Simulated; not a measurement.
PaI$_{2}$: geometry relaxation (part 1 of 2)

PaI$_{2}$ (3 atoms in the cell), computed with DFT PBEsol, scalar-relativistic, plane waves, PAW, spin-polarised.

The structure was built on a prototype by a generator; it need not be a known phase. Figures and captions count atoms from 1; the log counts them from 0 in places.

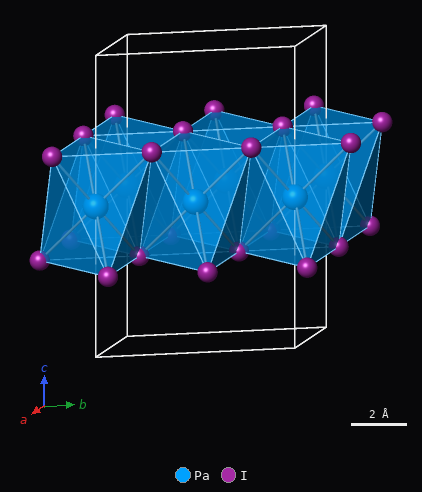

*The starting structure (polyhedral view of the 1 × 2 repeat of the cell, with the vacuum cut short, seen slightly off an axis; polyhedra are completed across the faces of the cell).*

Input file
```yaml
crystal:
  lattice:
    - [3.7509928232, -1.0e-10, 0.0]
    - [-1.8754964116, 3.2484550744, 0.0]
    - [0.0, 0.0, 14.1780360095]
  atoms:
    - { symbol: Pa, position: [0.0, 0.0, 0.0], spin: 0.48 }
    - { symbol: I, position: [0.3333333333, 0.6666666667, 0.1544933412] }
    - { symbol: I, position: [0.6666666667, 0.3333333333, 0.8455066588] }
basis:
  ecutwfc: 420
  ecutrho_ratio: 4
kpoints:
  mp_grid: { grid: [10, 10, 4] }
hamiltonian:
  xc: pbesol
scf:
  occupations: { method: gaussian, width: 0.05 }
  lower_state_search: "off"
output:
  forces: true
  stress: true
  eigenvalues: true
  populations: true
magnetization:
  spin_polarized: true
relax:
  f_tol: 0.01
  max_steps: 40
  cell: { stress_tol: 0.1, fix: [volume] }
checkpoint:
  read: start.run
  write: ck
  compress: false
  write_wavefunctions: false
  write_every: 100000
```

Run as:
```bash
dft run input.yaml --threads 4 --pin off --max-ram 4096MiB --backend cpu --events-out ev --progress --plain --runs-dir out
```

What the program printed
```
Warning: checkpoint.read: spin seed differs: saved a25e926add8a…, current a56a1ae0b592…; the loaded state replaces the seed-built initial guess (but the starting_ns of a DFT+U solve that opens without the state's occupation matrices), so the run may converge into the producing seed's basin, or, where the symmetry group that follows from this deck's starting moments and starting_ns does not hold the saved magnetisation, lose that magnetisation at its first build. Where atoms have moved since the state was saved, this difference can also decide whether moments are moved with them. A self-consistent run of this deck without the state starts from its starting moments and, under a DFT+U term, its starting_ns
Pa: projections on atomic orbitals take those of the free atom [Xe 4f14 5d10] 5f2 6s2 6p6 6d1 7s2, of charge +0.00 (hamiltonian.pseudopotentials.projection_atoms); the dataset's partial waves leave at most 6.5e-5 of an orbital's norm unspanned inside its sphere
band count auto-derived: 33 (N_el = 47.0; filled up to band 24; 29 by the electrons, moments and atoms)
Engine: dft, aarch64-unknown-linux-gnu
Pseudopotentials: kind: paw
Pseudopotential: Pa, paw, valence charge 13, recommended cutoff 420 eV (normal), Pa.paw
Pseudopotential: I, paw, valence charge 17, recommended cutoff 420 eV (normal), I.paw
Functional definition: PBEsol
  exchange = pbesol_x
  correlation = pbesol_c
Crystal: 3 atoms, lattice volume = 172.758 Å³
Basis set: ecut = 420 eV, 3407 PW (Γ), exchange–correlation on 54×54×192 points (8 copies of the dense FFT grid, shifted against one another)
Bands: 33, of which v1, the nominal top of the filled ones, is band 24 counted from 1 (23 counted from 0)
Symmetry: 12 space group operations
Space group: P-3m1 (ITA 164), of the structure as read, at distance tolerance 5.6e-5 Å
Magnetic group: BNS 164.85 (UNI 1315), of the structure as read, at distance tolerance 5.6e-5 Å
k-points: 50 of 400
Non-local potential: Pa, projectors of the file, l = 0: 3, l = 1: 2, l = 2: 2, l = 3: 3
Non-local potential: I, projectors of the file, l = 0: 2, l = 1: 2, l = 2: 2, l = 3: 2
PAW form: soft (Blöchl's): semilocal exchange-correlation on the pseudo side does not see the compensation charge
PAW frozen core: Pa, regenerated for the run's functional, and the local potential with it (the file was generated under x = pbe(κ = 0.804, μ = 0.2195149727645171), c = pbe(β = 0.06672455060314922))
PAW frozen core: I, regenerated for the run's functional, and the local potential with it (the file was generated under x = pbe(κ = 0.804, μ = 0.2195149727645171), c = pbe(β = 0.06672455060314922))
PAW one-centre angular grid: Pa, 590 points (default); XC on 64 Gauss nodes
PAW one-centre angular grid: I, 590 points (default); XC on 64 Gauss nodes
Initial density: read from a saved state, or passed on in memory by an earlier SCF of this step, an earlier step, the calling program or the single point that the run made first
Stability of the state it starts from, as read at its close in the collinear treatment: not read negative (Ritz values of 1 − χ₀K, real part plus size of imaginary part, from 0.49 to 1.0, by its mixing steps under the symmetry group of the SCF that read it); its run was given moments
Starting moments: Σ|m| = 0.48 μB on 1 of 3 sites; this step starts from the density that it was given
Initial wavefunctions: pseudopotential atomic-orbital guess
Functional: x = pbesol(κ = 0.804, μ = 0.12345679012345678), c = pbesol(β = 0.046)
iter 1 solved again at ethr=2.90e-5 eV; its pass at ethr=3.10e-3 eV (dr2=1.36e-2 eV) is discarded
SCF iter   1: F=—  HF=-28333.766531 eV  |F-HF|=—  |Δ(HF+E_count)|=         —  Δρ=2.23e-3 (↑2.23e-3 ↓1.55e-3)  dr2=1.42e-2  dr2_m=3.44e-3  M=0.459 μB ∫|m|=0.525 μB  β_m=0.30  ethr=2.90e-5  ⟨swp⟩=3.0  Hψ=23395  notcnv=0
preconditioner: auto → LDOS  [metal: Δε(μ)=0.056 eV  Ē_g=7.002 eV  σ=0.050 eV  W_gap=0.44  n_scr=38 (ndim 8)  ℏωp=12.3 eV  f_vac=0.452  D(μ)=0.93/eV (n_scr^D=4)]
spin=Collinear: LDOS preconditioning applied to the charge; magnetization (m = ρ↑ − ρ↓) channel mixes plain (no charge-response kernel on spin).
SCF iter   2: F=—  HF=-28333.766303 eV  |F-HF|=—  |Δ(HF+E_count)|=   2.28e-4  Δρ=1.16e-3 (↑1.15e-3 ↓1.16e-3)  dr2=1.30e-3  dr2_m=1.70e-3  M=0.457 μB ∫|m|=0.521 μB  β_m=0.39  ethr=2.90e-5  ⟨swp⟩=2.0  Hψ=4543  notcnv=0
SCF iter   3: F=—  HF=-28333.767567 eV  |F-HF|=—  |Δ(HF+E_count)|=   1.26e-3  Δρ=7.64e-4 (↑7.64e-4 ↓6.98e-4)  dr2=7.06e-4  dr2_m=7.16e-4  M=0.450 μB ∫|m|=0.509 μB  β_m=0.52  ethr=2.77e-6  ⟨swp⟩=2.0  Hψ=4269  notcnv=0
SCF iter   4: F=—  HF=-28333.768570 eV  |F-HF|=—  |Δ(HF+E_count)|=   1.00e-3  Δρ=3.74e-4 (↑2.38e-4 ↓3.74e-4)  dr2=1.62e-4  dr2_m=1.39e-4  M=0.433 μB ∫|m|=0.486 μB  β_m=0.57  ethr=1.50e-6  ⟨swp⟩=2.0  Hψ=4474  notcnv=0
SCF iter   5: F=—  HF=-28333.768740 eV  |F-HF|=—  |Δ(HF+E_count)|=   1.70e-4  Δρ=1.45e-4 (↑1.10e-4 ↓1.45e-4)  dr2=1.37e-5  dr2_m=2.34e-5  M=0.422 μB ∫|m|=0.471 μB  β_m=0.70  ethr=3.45e-7  ⟨swp⟩=2.0  Hψ=4504  notcnv=0
SCF iter   6: F=—  HF=-28333.768759 eV  |F-HF|=—  |Δ(HF+E_count)|=   1.84e-5  Δρ=5.07e-5 (↑4.76e-5 ↓5.07e-5)  dr2=1.78e-6  dr2_m=3.21e-6  M=0.414 μB ∫|m|=0.461 μB  β_m=0.85  ethr=2.91e-8  ⟨swp⟩=2.4  Hψ=4734  notcnv=0
SCF iter   7: F=—  HF=-28333.768763 eV  |F-HF|=—  |Δ(HF+E_count)|=   4.04e-6  Δρ=1.02e-5 (↑9.76e-6 ↓1.02e-5)  dr2=4.24e-7  dr2_m=1.09e-7  M=0.413 μB ∫|m|=0.460 μB  β_m=0.86  ethr=3.80e-9  ⟨swp⟩=3.0  Hψ=6715  notcnv=0
iter 8 did not close the SCF: its close was put off for a magnetic moment that had not settled (scf_convergence_deferred on its scf_iter line)
SCF iter   8: F=-28333.768763 eV  HF=-28333.768763 eV  |F-HF|=3.10e-8  |Δ(HF+E_count)|=   1.57e-7  Δρ=3.99e-6 (↑3.99e-6 ↓2.06e-6)  dr2=3.54e-8  dr2_m=1.04e-8  M=0.414 μB ∫|m|=0.461 μB  β_m=0.80  ethr=2.13e-10  ⟨swp⟩=4.8  Hψ=14903  notcnv=0
iter 9 did not close the SCF: its close was put off for a magnetic moment that had not settled (scf_convergence_deferred on its scf_iter line)
SCF iter   9: F=-28333.768763 eV  HF=-28333.768763 eV  |F-HF|=4.01e-9  |Δ(HF+E_count)|=   5.76e-9  Δρ=1.95e-6 (↑1.95e-6 ↓1.28e-6)  dr2=4.96e-9  dr2_m=3.32e-9  M=0.414 μB ∫|m|=0.461 μB  β_m=0.78  ethr=7.53e-11  ⟨swp⟩=2.0  Hψ=10307  notcnv=0
SCF iter  10: F=-28333.768763 eV  HF=-28333.768763 eV  |F-HF|=3.89e-10  |Δ(HF+E_count)|=  1.49e-10  Δρ=4.16e-7 (↑4.16e-7 ↓3.11e-7)  dr2=4.61e-10  dr2_m=1.32e-10  M=0.414 μB ∫|m|=0.460 μB  ethr=1.05e-11  ⟨swp⟩=1.3  Hψ=9028  notcnv=0
SCF 1 converged in 10 iterations: F = -28333.768763 eV  dr2 = 4.61e-10
  greatest PAW one-centre occupation: 0.999 electrons in one spin orbital (limit 2), on the I atom at site 2 (counted from 0), in its partial waves of l = 2
relax step   1: F+E_penalty+E_count = -28333.76876275 eV  Δ(F+E_penalty+E_count) = +0.000e0 eV  max|allowed force component| = 1.388e-1 eV/Å  Δτ_max = 0.0000 Å  P = -0.148 GPa  Ω = 172.758 Å³  fix = [volume]  reactions: volume -0.148 GPa  (10 SCF iters, dr2 threshold 1.00e-7 eV, accepted)
Basis set: ecut = 420 eV, 3373 PW (Γ), exchange–correlation on 54×54×192 points (8 copies of the dense FFT grid, shifted against one another)
Initial density: handed on by an earlier stage of this run
Initial wavefunctions: those handed on with the density
iter 1 solved again at ethr=6.93e-5 eV; its pass at ethr=3.10e-3 eV (dr2=3.25e-2 eV) is discarded
SCF iter   1: F=—  HF=-28333.775535 eV  |F-HF|=—  |Δ(HF+E_count)|=         —  Δρ=1.45e-3 (↑1.45e-3 ↓1.08e-3)  dr2=3.27e-2  dr2_m=1.59e-4  M=0.392 μB ∫|m|=0.442 μB  β_m=0.30  ethr=6.93e-5  ⟨swp⟩=2.0  Hψ=20503  notcnv=0  defer=1
preconditioner: auto → Resta (q_TF=auto, 2.196 Å⁻¹)  ε∞=4.2  [insulator: Δε(μ)=0.082 eV  Ē_g=6.927 eV  σ=0.050 eV  W_gap=0.62  n_scr=40 (ndim 8)  ℏωp=12.3 eV  f_vac=0.449  D(μ)=1.89/eV (n_scr^D=6)  ε∞_Penn≈4.2  vacuum switching on, ρ_ref=3.5e-3 e/Å³]
spin=Collinear: Resta preconditioning applied to the charge; magnetization (m = ρ↑ − ρ↓) channel mixes plain (no charge-response kernel on spin).
SCF iter   2: F=—  HF=-28333.771107 eV  |F-HF|=—  |Δ(HF+E_count)|=   4.43e-3  Δρ=6.12e-4 (↑5.89e-4 ↓6.12e-4)  dr2=2.45e-3  dr2_m=1.99e-5  M=0.396 μB ∫|m|=0.448 μB  β_m=0.33  ethr=6.93e-5  ⟨swp⟩=2.0  Hψ=4392  notcnv=0
SCF iter   3: F=—  HF=-28333.770788 eV  |F-HF|=—  |Δ(HF+E_count)|=   3.19e-4  Δρ=3.87e-4 (↑3.87e-4 ↓3.79e-4)  dr2=7.17e-4  dr2_m=8.67e-6  M=0.397 μB ∫|m|=0.448 μB  β_m=0.52  ethr=5.21e-6  ⟨swp⟩=2.0  Hψ=3656  notcnv=0
SCF iter   4: F=—  HF=-28333.770667 eV  |F-HF|=—  |Δ(HF+E_count)|=   1.21e-4  Δρ=1.03e-4 (↑1.03e-4 ↓8.87e-5)  dr2=4.59e-5  dr2_m=2.22e-6  M=0.396 μB ∫|m|=0.447 μB  β_m=0.63  ethr=1.53e-6  ⟨swp⟩=2.4  Hψ=4262  notcnv=0
SCF iter   5: F=—  HF=-28333.770662 eV  |F-HF|=—  |Δ(HF+E_count)|=   4.12e-6  Δρ=2.45e-5 (↑2.45e-5 ↓1.87e-5)  dr2=1.44e-6  dr2_m=4.01e-7  M=0.395 μB ∫|m|=0.446 μB  β_m=0.81  ethr=9.77e-8  ⟨swp⟩=2.1  Hψ=4270  notcnv=0
iter 6 did not close the SCF: its close was put off for a magnetic moment that had not settled (scf_convergence_deferred on its scf_iter line)
SCF iter   6: F=-28333.770662 eV  HF=-28333.770662 eV  |F-HF|=2.39e-8  |Δ(HF+E_count)|=   2.10e-9  Δρ=6.41e-6 (↑6.41e-6 ↓4.90e-6)  dr2=1.37e-7  dr2_m=3.76e-8  M=0.394 μB ∫|m|=0.445 μB  β_m=0.89  ethr=6.38e-10  ⟨swp⟩=8.7  Hψ=14822  notcnv=0
iter 7 did not close the SCF: its close was put off for a magnetic moment that had not settled (scf_convergence_deferred on its scf_iter line)
SCF iter   7: F=-28333.770662 eV  HF=-28333.770662 eV  |F-HF|=3.09e-8  |Δ(HF+E_count)|=   2.46e-8  Δρ=3.22e-6 (↑2.18e-6 ↓3.22e-6)  dr2=2.80e-8  dr2_m=5.62e-9  M=0.394 μB ∫|m|=0.445 μB  β_m=0.87  ethr=2.91e-10  ⟨swp⟩=2.5  Hψ=11869  notcnv=0
SCF iter   8: F=-28333.770662 eV  HF=-28333.770662 eV  |F-HF|=2.33e-10  |Δ(HF+E_count)|=   4.83e-8  Δρ=8.04e-7 (↑5.64e-7 ↓8.04e-7)  dr2=2.88e-9  dr2_m=1.52e-10  M=0.394 μB ∫|m|=0.445 μB  ethr=5.95e-11  ⟨swp⟩=1.8  Hψ=9917  notcnv=0
SCF 2 converged in 8 iterations: F = -28333.770662 eV  dr2 = 2.88e-9
relax step   2: F+E_penalty+E_count = -28333.77066245 eV  Δ(F+E_penalty+E_count) = -1.900e-3 eV  max|allowed force component| = 2.346e-1 eV/Å  Δτ_max = 0.0316 Å  P = -0.730 GPa  Ω = 172.758 Å³  energy of the carried Pulay correction = +5.560e-18 eV  fix = [volume]  reactions: volume -0.730 GPa  (8 SCF iters, dr2 threshold 3.00e-7 eV, accepted)
iter 1 solved again at ethr=1.89e-5 eV; its pass at ethr=3.10e-3 eV (dr2=8.88e-3 eV) is discarded
SCF iter   1: F=—  HF=-28333.780472 eV  |F-HF|=—  |Δ(HF+E_count)|=         —  Δρ=6.61e-4 (↑6.61e-4 ↓6.41e-4)  dr2=9.05e-3  dr2_m=1.38e-6  M=0.397 μB ∫|m|=0.446 μB  β_m=0.30  ethr=1.89e-5  ⟨swp⟩=2.1  Hψ=16927  notcnv=0
preconditioner: auto → LDOS  [metal: Δε(μ)=0.061 eV  Ē_g=6.897 eV  σ=0.050 eV  W_gap=0.47  n_scr=40 (ndim 8)  ℏωp=12.3 eV  f_vac=0.454  D(μ)=1.99/eV (n_scr^D=6)]
spin=Collinear: LDOS preconditioning applied to the charge; magnetization (m = ρ↑ − ρ↓) channel mixes plain (no charge-response kernel on spin).
SCF iter   2: F=—  HF=-28333.779240 eV  |F-HF|=—  |Δ(HF+E_count)|=   1.23e-3  Δρ=3.46e-4 (↑3.46e-4 ↓3.07e-4)  dr2=5.59e-4  dr2_m=7.31e-6  M=0.394 μB ∫|m|=0.443 μB  β_m=0.30  ethr=1.89e-5  ⟨swp⟩=2.0  Hψ=4011  notcnv=0
preconditioner: auto → Resta (q_TF=auto, 2.196 Å⁻¹)  ε∞=4.2  [insulator: Δε(μ)=0.064 eV  Ē_g=6.930 eV  σ=0.050 eV  W_gap=0.50  n_scr=40 (ndim 8)  ℏωp=12.3 eV  f_vac=0.454  D(μ)=1.99/eV (n_scr^D=6)  ε∞_Penn≈4.2  vacuum switching on, ρ_ref=3.5e-3 e/Å³]
spin=Collinear: Resta preconditioning applied to the charge; magnetization (m = ρ↑ − ρ↓) channel mixes plain (no charge-response kernel on spin).
SCF iter   3: F=—  HF=-28333.779176 eV  |F-HF|=—  |Δ(HF+E_count)|=   6.45e-5  Δρ=2.53e-4 (↑2.53e-4 ↓2.25e-4)  dr2=2.54e-4  dr2_m=5.51e-6  M=0.393 μB ∫|m|=0.442 μB  β_m=0.65  ethr=1.19e-6  ⟨swp⟩=1.9  Hψ=3640  notcnv=0
SCF iter   4: F=—  HF=-28333.779123 eV  |F-HF|=—  |Δ(HF+E_count)|=   5.32e-5  Δρ=3.49e-5 (↑2.48e-5 ↓3.49e-5)  dr2=7.69e-6  dr2_m=3.10e-7  M=0.392 μB ∫|m|=0.440 μB  β_m=0.67  ethr=5.40e-7  ⟨swp⟩=2.1  Hψ=4294  notcnv=0
SCF iter   5: F=—  HF=-28333.779121 eV  |F-HF|=—  |Δ(HF+E_count)|=   1.53e-6  Δρ=1.89e-5 (↑1.89e-5 ↓1.36e-5)  dr2=2.32e-6  dr2_m=2.30e-7  M=0.391 μB ∫|m|=0.440 μB  β_m=0.84  ethr=1.64e-8  ⟨swp⟩=2.0  Hψ=4529  notcnv=0
iter 6 did not close the SCF: its close was put off for a magnetic moment that had not settled (scf_convergence_deferred on its scf_iter line)
SCF iter   6: F=-28333.779119 eV  HF=-28333.779120 eV  |F-HF|=5.49e-7  |Δ(HF+E_count)|=   1.66e-6  Δρ=4.68e-6 (↑4.02e-6 ↓4.68e-6)  dr2=2.25e-7  dr2_m=5.60e-9  M=0.391 μB ∫|m|=0.439 μB  β_m=0.83  ethr=6.38e-10  ⟨swp⟩=6.0  Hψ=14439  notcnv=0
iter 7 did not close the SCF: its close was put off for a magnetic moment that had not settled (scf_convergence_deferred on its scf_iter line)
SCF iter   7: F=-28333.779119 eV  HF=-28333.779119 eV  |F-HF|=6.08e-8  |Δ(HF+E_count)|=   4.37e-7  Δρ=2.62e-6 (↑2.62e-6 ↓1.69e-6)  dr2=5.76e-8  dr2_m=1.02e-9  M=0.391 μB ∫|m|=0.439 μB  β_m=0.92  ethr=4.79e-10  ⟨swp⟩=3.1  Hψ=10813  notcnv=0
SCF iter   8: F=-28333.779119 eV  HF=-28333.779119 eV  |F-HF|=1.43e-8  |Δ(HF+E_count)|=   2.67e-8  Δρ=1.36e-6 (↑1.36e-6 ↓1.24e-6)  dr2=2.07e-8  dr2_m=2.46e-11  M=0.391 μB ∫|m|=0.439 μB  ethr=1.22e-10  ⟨swp⟩=2.2  Hψ=9100  notcnv=0
SCF 3 converged in 8 iterations: F = -28333.779119 eV  dr2 = 2.07e-8
relax step   3: F+E_penalty+E_count = -28333.77911902 eV  Δ(F+E_penalty+E_count) = -8.457e-3 eV  max|allowed force component| = 3.227e-2 eV/Å  Δτ_max = 0.0320 Å  P = -0.230 GPa  Ω = 172.758 Å³  energy of the carried Pulay correction = -2.780e-18 eV  fix = [volume]  reactions: volume -0.230 GPa  (8 SCF iters, dr2 threshold 3.00e-7 eV, accepted)
Basis set: ecut = 420 eV, 3409 PW (Γ), exchange–correlation on 54×54×192 points (8 copies of the dense FFT grid, shifted against one another)
iter 1 solved again at ethr=1.03e-6 eV; its pass at ethr=3.10e-3 eV (dr2=4.84e-4 eV) is discarded
SCF iter   1: F=—  HF=-28333.780244 eV  |F-HF|=—  |Δ(HF+E_count)|=         —  Δρ=2.39e-4 (↑2.39e-4 ↓2.12e-4)  dr2=4.54e-4  dr2_m=8.86e-6  M=0.387 μB ∫|m|=0.435 μB  β_m=0.30  ethr=1.03e-6  ⟨swp⟩=3.4  Hψ=20183  notcnv=0
preconditioner: auto → Resta (q_TF=auto, 2.196 Å⁻¹)  ε∞=4.1  [insulator: Δε(μ)=0.067 eV  Ē_g=6.944 eV  σ=0.050 eV  W_gap=0.57  n_scr=40 (ndim 8)  ℏωp=12.3 eV  f_vac=0.457  D(μ)=2.03/eV (n_scr^D=6)  ε∞_Penn≈4.1  vacuum switching on, ρ_ref=3.5e-3 e/Å³]
spin=Collinear: Resta preconditioning applied to the charge; magnetization (m = ρ↑ − ρ↓) channel mixes plain (no charge-response kernel on spin).
SCF iter   2: F=—  HF=-28333.780187 eV  |F-HF|=—  |Δ(HF+E_count)|=   5.67e-5  Δρ=1.81e-4 (↑1.81e-4 ↓1.46e-4)  dr2=1.55e-4  dr2_m=5.82e-6  M=0.387 μB ∫|m|=0.435 μB  β_m=0.55  ethr=9.65e-7  ⟨swp⟩=1.2  Hψ=3330  notcnv=0
SCF iter   3: F=—  HF=-28333.780163 eV  |F-HF|=—  |Δ(HF+E_count)|=   2.41e-5  Δρ=7.12e-5 (↑4.73e-5 ↓7.12e-5)  dr2=3.94e-5  dr2_m=5.42e-7  M=0.386 μB ∫|m|=0.434 μB  β_m=0.49  ethr=3.30e-7  ⟨swp⟩=2.0  Hψ=4484  notcnv=0
SCF iter   4: F=—  HF=-28333.780158 eV  |F-HF|=—  |Δ(HF+E_count)|=   5.13e-6  Δρ=2.57e-5 (↑2.57e-5 ↓2.49e-5)  dr2=4.08e-6  dr2_m=5.39e-7  M=0.385 μB ∫|m|=0.433 μB  β_m=0.71  ethr=8.39e-8  ⟨swp⟩=2.0  Hψ=3579  notcnv=0
SCF iter   5: F=—  HF=-28333.780157 eV  |F-HF|=—  |Δ(HF+E_count)|=   1.15e-6  Δρ=7.60e-6 (↑7.16e-6 ↓7.60e-6)  dr2=3.01e-7  dr2_m=6.07e-8  M=0.385 μB ∫|m|=0.432 μB  β_m=0.82  ethr=8.68e-9  ⟨swp⟩=2.0  Hψ=4070  notcnv=0
SCF iter   6: F=—  HF=-28333.780156 eV  |F-HF|=—  |Δ(HF+E_count)|=   5.22e-7  Δρ=4.44e-6 (↑4.44e-6 ↓2.70e-6)  dr2=8.87e-8  dr2_m=9.09e-9  M=0.385 μB ∫|m|=0.432 μB  β_m=0.82  ethr=1.38e-10  ⟨swp⟩=7.6  Hψ=13240  notcnv=0
SCF iter   7: F=-28333.780156 eV  HF=-28333.780156 eV  |F-HF|=2.35e-8  |Δ(HF+E_count)|=   1.53e-7  Δρ=9.05e-7 (↑9.05e-7 ↓8.18e-7)  dr2=9.77e-9  dr2_m=2.32e-11  M=0.385 μB ∫|m|=0.432 μB  ethr=1.38e-10  ⟨swp⟩=5.9  Hψ=11608  notcnv=0
SCF 4 converged in 7 iterations: F = -28333.780156 eV  dr2 = 9.77e-9
```

The PBEsol fixed-volume relaxation behind this (3 atoms in its input) needed 44 s of wall time on 4 threads (processor not recorded). The program was a development build.
